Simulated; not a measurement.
# Which metal contacts 1T-HfS2? The Schottky-Mott estimate

If a metal and one layer of 1T-HfS2 lined up by their vacuum levels alone, the barrier for electrons would be the work function less the affinity, and that for holes the ionisation energy less the work function. What does that give for common contact metals?

**Method.** Plane waves with PAW datasets (the program's set soft_2), PBE. Layers: cell and atoms relaxed with a dispersion term, band edges read against the vacuum level. Here the gap is 1.21 eV, the ionisation energy 6.34 eV and the affinity 5.13 eV. Metals: relaxed slabs of 7 layers at the tabulated experimental lattice constant, Fermi-Dirac smearing of 0.1 eV, Ni with spin. Labels allow 0.1 eV either way.

The runs side by side:

```
   metal  work function (eV)  barrier for electrons (eV)  barrier for holes (eV)               by the rule
Sc(0001)                3.59                       −1.54                    2.75  no barrier for electrons
 Al(111)                4.03                       −1.10                    2.31  no barrier for electrons
Hf(0001)                4.33                       −0.80                    2.01  no barrier for electrons
Ti(0001)                4.37                       −0.76                    1.97  no barrier for electrons
 Ag(111)                4.49                       −0.64                    1.85  no barrier for electrons
 Mo(110)                4.56                       −0.57                    1.78  no barrier for electrons
 Cu(111)                4.82                       −0.31                    1.52  no barrier for electrons
  W(110)                4.84                       −0.29                    1.50  no barrier for electrons
Ru(0001)                5.01                       −0.12                    1.33  no barrier for electrons
 Ni(111)                5.06                       −0.07                    1.28    at the conduction edge
 Pd(111)                5.24                        0.11                    1.10         favours electrons
 Au(111)                5.27                        0.14                    1.07         favours electrons
 Pt(111)                5.71                        0.58                    0.63                   mid-gap
```

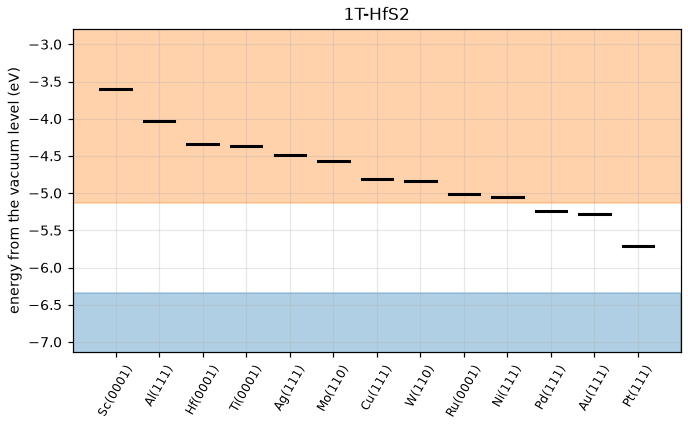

Fermi levels of the metals (black) against the layer's valence band (blue) and conduction band (orange).

**Reading.** By the rule the Fermi level lies over the conduction edge for 10, inside the gap for 3 and under the valence edge for 0 of the 13 metals. The middle of the gap lies 5.73 eV under the vacuum level: metals with a smaller work function favour electrons, those with a larger one holes. Worked for Cu(111): 4.82 − 5.13 = −0.31 eV and 6.34 − 4.82 = 1.52 eV, which add up to the gap, 1.21 eV.

What the numbers leave out: This is the limit without any interaction. A real contact lowers the metal's work function by compressing its electron tail, moves charge and can pin the Fermi level, so barriers at bonded contacts depend far less on the metal; van der Waals contacts come nearer to the rule. The layer is built from a prototype, and its stability was not tested. PBE gaps usually lie under quasiparticle gaps, which makes the two barriers together too small, and a missing barrier can be an artefact of that. Spin-orbit coupling is left out. The table is a selection: not every member that was run is listed.

Measured cost of this study's runs, whether or not they are used above, on shared hosts:

| run | level | formula | atoms | k-mesh | cutoff | hardware | runs | wall time |
| --- | --- | --- | --- | --- | --- | --- | --- | --- |
| cell relaxation | PBE-D3(BJ) | HfS2 | 3 | 12×12×1 | 420 eV | 2 threads of Intel Xeon Platinum 8488C (Sapphire Rapids) | 1 | 33 s |
| SCF, bands and DOS | PBE-D3(BJ) | HfS2 | 3 | 18×18×1 | 420 eV | 2 threads of Intel Xeon Platinum 8488C (Sapphire Rapids) | 1 | 12 s |
| SCF and bands | PBE-D3(BJ) | HfS2 | 3 | 18×18×1 | 420 eV | 2 threads of Intel Xeon Platinum 8488C (Sapphire Rapids) | 2 | 12 to 13 s each |
| SCF | PBE | Sc | 7 | 14×14×1 | 420 eV to 1350 eV | 2 threads of Intel Xeon 6975P-C (Granite Rapids) | 3 | 40 s to 3.2 min each |
| SCF | LDA | Sc | 7 | 14×14×1 | 420 eV to 1061.2 eV | 2 threads of Intel Xeon 6975P-C (Granite Rapids) | 2 | 42 s to 3.1 min each |
| SCF | PBEsol | Sc | 7 | 14×14×1 | 420 eV | 2 threads of Intel Xeon 6975P-C (Granite Rapids) | 1 | 42 s |
| SCF | RPBE | Sc | 7 | 14×14×1 | 420 eV | 2 threads of Intel Xeon 6975P-C (Granite Rapids) | 1 | 43 s |
| SCF | r2SCAN | Sc | 7 | 14×14×1 | 500 eV | 2 threads of Intel Xeon 6975P-C (Granite Rapids) | 1 | 67 s |
| relaxation of atoms | PBE | Sc | 7 | 14×14×1 | 420 eV | 2 threads of Intel Xeon 6975P-C (Granite Rapids) | 1 | 50 s |
| SCF | PBE | Al | 7 | 16×16×1 | 420 eV to 570 eV | 2 threads of Arm Neoverse V2 | 3 | 8.6 to 12 s each |
| SCF | LDA | Al | 7 | 16×16×1 | 420 eV to 598.7 eV | 2 threads of Arm Neoverse V2 | 2 | 8.1 to 12 s each |
| SCF | PBEsol | Al | 7 | 16×16×1 | 420 eV | 2 threads of Arm Neoverse V2 | 1 | 7.6 s |
| SCF | RPBE | Al | 7 | 16×16×1 | 420 eV | 2 threads of Arm Neoverse V2 | 1 | 7.6 s |
| SCF | r2SCAN | Al | 7 | 16×16×1 | 500 eV | 2 threads of Arm Neoverse V2 | 1 | 16 s |
| relaxation of atoms | PBE | Al | 7 | 16×16×1 | 420 eV | 2 threads of Arm Neoverse V2 | 1 | 13 s |
| SCF | PBE | Hf | 7 | 15×15×1 | 420 eV to 1230 eV | 4 threads of Intel Xeon 6975P-C (Granite Rapids) | 3 | 51 s to 2.9 min each |
| SCF | LDA | Hf | 7 | 15×15×1 | 420 eV to 789.1 eV | 4 threads of Intel Xeon 6975P-C (Granite Rapids) | 2 | 45 to 48 s each |
| SCF | PBEsol | Hf | 7 | 15×15×1 | 420 eV | 4 threads of Intel Xeon 6975P-C (Granite Rapids) | 1 | 49 s |
| SCF | RPBE | Hf | 7 | 15×15×1 | 420 eV | 4 threads of Intel Xeon 6975P-C (Granite Rapids) | 1 | 49 s |
| SCF | r2SCAN | Hf | 7 | 15×15×1 | 500 eV | 4 threads of Intel Xeon 6975P-C (Granite Rapids) | 1 | 85 s |
| relaxation of atoms | PBE | Hf | 7 | 15×15×1 | 420 eV | 4 threads of Intel Xeon 6975P-C (Granite Rapids) | 1 | 2.8 min |
| SCF | PBE, spin-orbit | Hf | 7 | 15×15×1 | 420 eV | 4 threads of Intel Xeon 6975P-C (Granite Rapids) | 1 | 5.3 min |
| SCF | PBE | Ti | 7 | 16×16×1 | 420 eV to 1230 eV | 2 threads of Arm Neoverse N1 | 3 | 63 s to 7.6 min each |
| SCF | LDA | Ti | 7 | 16×16×1 | 420 eV to 1142.9 eV | 2 threads of Arm Neoverse N1 | 2 | 63 s to 6.5 min each |
| SCF | PBEsol | Ti | 7 | 16×16×1 | 420 eV | 2 threads of Arm Neoverse N1 | 1 | 62 s |
| SCF | RPBE | Ti | 7 | 16×16×1 | 420 eV | 2 threads of Arm Neoverse N1 | 1 | 60 s |
| SCF | r2SCAN | Ti | 7 | 16×16×1 | 500 eV | 2 threads of Arm Neoverse N1 | 1 | 2.1 min |
| relaxation of atoms | PBE | Ti | 7 | 16×16×1 | 420 eV | 2 threads of Arm Neoverse N1 | 1 | 3.1 min |
| SCF | PBE | various | 7 | 16×16×1 to 18×18×1 | 420 eV to 1800 eV | 4 threads of Arm Neoverse N1 | 24 | 37 s to 23 min each |
| SCF | LDA | various | 7 | 16×16×1 to 18×18×1 | 420 eV to 1251.7 eV | 4 threads of Arm Neoverse N1 | 16 | 36 s to 5.9 min each |
| SCF | PBEsol | various | 7 | 16×16×1 to 18×18×1 | 420 eV | 4 threads of Arm Neoverse N1 | 8 | 37 s to 1.7 min each |
| SCF | RPBE | various | 7 | 16×16×1 to 18×18×1 | 420 eV | 4 threads of Arm Neoverse N1 | 8 | 36 s to 1.7 min each |
| SCF | r2SCAN | various | 7 | 16×16×1 to 18×18×1 | 500 eV | 4 threads of Arm Neoverse N1 | 8 | 73 s to 3.1 min each |
| relaxation of atoms | PBE | various | 7 | 16×16×1 to 18×18×1 | 420 eV | 4 threads of Arm Neoverse N1 | 8 | 82 s to 4.4 min each |
| SCF | PBE, spin-orbit | various | 7 | 16×16×1 to 17×17×1 | 420 eV | 4 threads of Arm Neoverse N1 | 7 | 4.8 to 13 min each |
| SCF | PBE, spin-polarised | Ni | 7 | 19×19×1 | 420 eV to 1400 eV | 4 threads of Arm Neoverse N1 | 2 | 2.9 to 15 min each |
| SCF | LDA, spin-polarised | Ni | 7 | 19×19×1 | 420 eV to 1333.4 eV | 4 threads of Arm Neoverse N1 | 2 | 3.7 to 14 min each |
| SCF | PBEsol, spin-polarised | Ni | 7 | 19×19×1 | 420 eV | 4 threads of Arm Neoverse N1 | 1 | 2.9 min |
| SCF | RPBE, spin-polarised | Ni | 7 | 19×19×1 | 420 eV | 4 threads of Arm Neoverse N1 | 1 | 2.8 min |
| SCF | r2SCAN, spin-polarised | Ni | 7 | 19×19×1 | 500 eV | 4 threads of Arm Neoverse N1 | 1 | 34 min |
| relaxation of atoms | PBE, spin-polarised | Ni | 7 | 19×19×1 | 420 eV | 4 threads of Arm Neoverse N1 | 1 | 4.9 min |

[Logs are printed without paths, hosts, clocks, repeated set-up lines and the standing remarks that a program may print on its own settings, such as how far it seeks lower states.]
